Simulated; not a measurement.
**FGeH₃O₃···NH₃: density, localisation and related maps**

```csv
atom,x (Å),y (Å),z (Å)
Ge,-0.0548,-0.1312,0.0088
F,-0.1791,-0.2038,1.7120
O,1.6209,-0.2262,-0.4816
H,1.8143,-1.1025,-0.8375
O,-0.8023,1.3326,-0.5885
H,-1.6652,1.1355,-0.9731
O,-0.9273,-1.5319,-0.5981
H,-1.3218,-2.0777,0.0930
N,1.4006,2.2720,1.3410
H,2.1045,1.7470,0.8275
H,0.7292,2.6360,0.6691
H,0.9014,1.6090,1.9600
```

Not at a stationary point (largest force 0.8 eV/Å).

Computed with RKS PBE0-D4/def2-SVP.

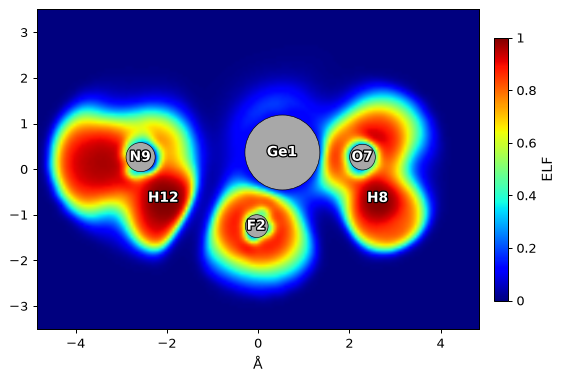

Figure 1. ELF on the plane of atoms F2, Ge1 and O7. Grey discs cover the atomic cores.

> What do the fields say about this system?

- The section cuts through Ge, F, O, H and N sites.
- Ge1···N9 (3.11 Å): the ELF dips to about 0.05 between them.
- Ge–F (1.71 Å): the ELF peaks at about 0.80 in the valence shell of F, 0.6 Å from its nucleus, and is about 0.25 at the midpoint.
- Ge–O (1.76 Å): the ELF peaks at about 0.85 in the valence shell of O, 0.6 Å from its nucleus, and is about 0.35 at the midpoint.
- O–H (0.97 Å): the ELF climbs to about 1 towards the hydrogen, as it does in any bond to H: a covalent bond by its length.
- N–H (1.04 Å): the ELF climbs to about 1 towards the hydrogen; an ordinary covalent bond to hydrogen.
- The ELF also peaks beside F2, N9 and O7, away from the bonds: lone-pair regions.

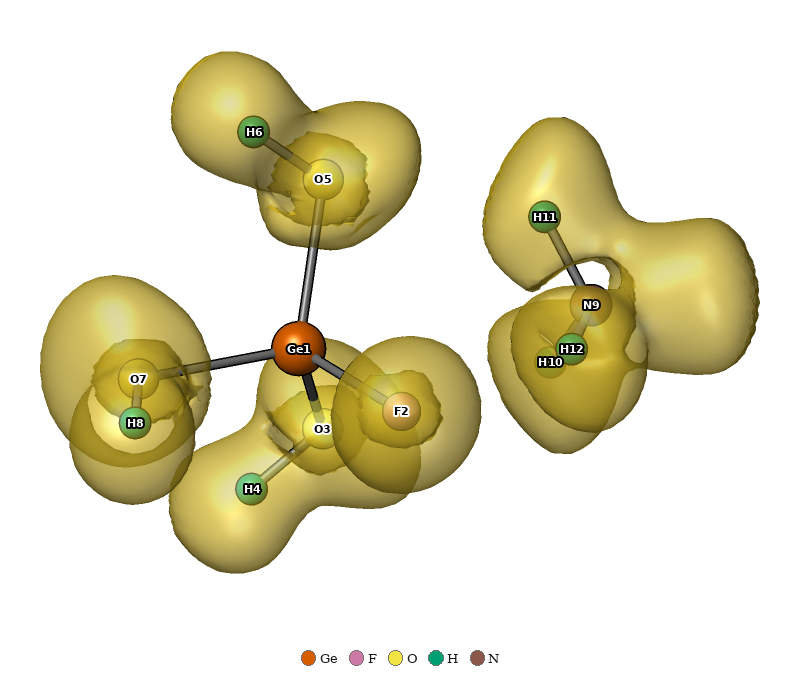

Figure 2. Isosurface of the electron localisation function at 0.75 (yellow), seen at a tilt. Only the valence region is drawn (cores and ρ < 0.01 e/Å³ removed).

> Identify the bonds, lone pairs and shells in this picture.

The ELF exceeds this value in one region wrapped around F (its valence shell), one joined region spread over several atoms (H, N), in which their bonds and any lone pairs are merged and three joined regions spread over several atoms (H, O), in which their bonds and any lone pairs are merged.

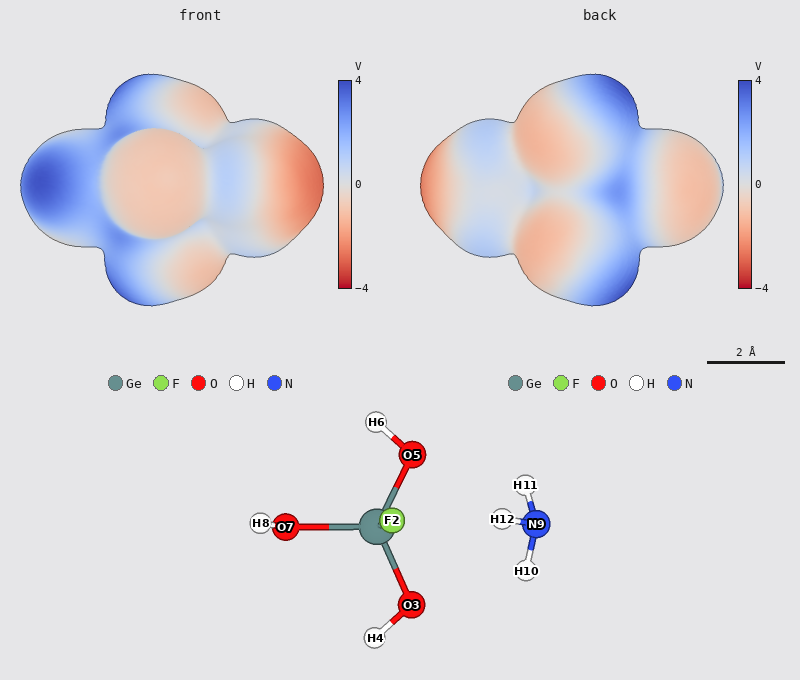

Figure 3. The electrostatic potential painted on the density surface at 0.004 e/bohr³, seen from the front and from behind; the colour scale runs from red (negative) to blue (positive). The bare structure is drawn below in the same view.

> Which sites attract a positive test charge, and which a negative one?

A positive charge is drawn to the negative regions and a negative charge to the positive ones. The most negative region (about −2.7 V) lies over N9, the most positive (about +3.7 V) over H4, H6 and H8. N9 is a likely acceptor of a hydrogen bond.

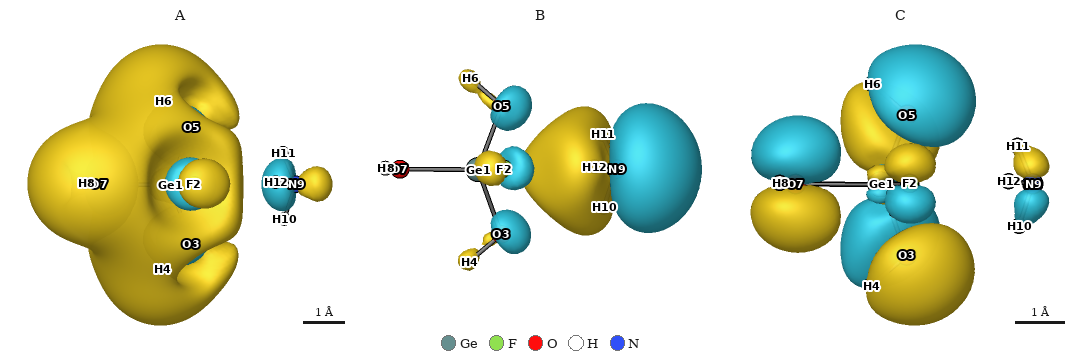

Figure 4. Three frontier orbitals at ±0.06 Å⁻³ᐟ² (yellow and cyan are the two phases), in no order.

> Order the three orbitals by energy and name them.

C is the HOMO−1 (−9.46 eV). By Hirshfeld shares it lies mainly on O3 (about 35 %), O5 (about 35 %), O7 (about 15 %) and Ge1 (about 5 %); largely a combination of lone pairs on O3, O5 and O7. B is the HOMO (−6.88 eV). Its weight (Hirshfeld) is mainly on N9 (about 80 %); largely a lone pair of N9. A is the LUMO (−0.30 eV). It lies mainly on Ge1 (about 30 %), O5 (about 10 %), O3 (about 10 %), O7 (about 10 %), H8 (about 10 %) and H6 (about 5 %).

> What is the HOMO–LUMO gap?

6.58 eV between the orbital energies.

Time and hardware: the PBE0-D4/def2-SVP relaxation behind this (12 atoms in its input) took 17 s of wall time on 4 threads of Intel Xeon Platinum 8488C (Sapphire Rapids), with a peak memory of 0.38 GiB. Command: `dft run input.yaml --threads 4 --pin off --max-ram 5120MiB --backend cpu --events-out ev --progress --plain --runs-dir out`. The host was shared, and the program was a development build.
